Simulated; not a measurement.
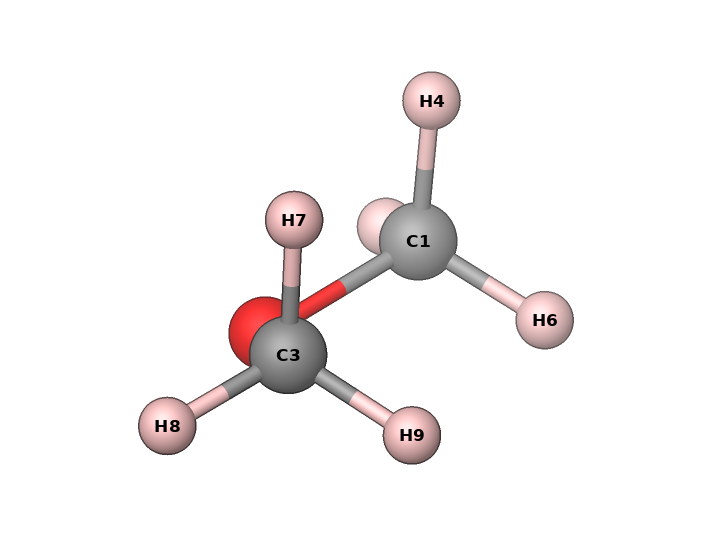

Figure made from data computed with an electronic-structure code.

O2 lies behind C3. The molecule seen nearly along the C3–O2 bond, C3 in front. Distant atoms are faded towards the background colour. Geometry: atoms displaced at random (about 0.02 Å) from a stationary point of PBE0-D4.

> What is the torsion angle H7–C3–O2–C1? The sign is positive where the front bond must turn clockwise to cover the back bond.

63°, synclinal (gauche).

Cost: the PBE-D4/def2-TZVPP run behind this (9 atoms in its input) took 4.7 s of wall time on 2 threads (processor not recorded). The program was a development build.
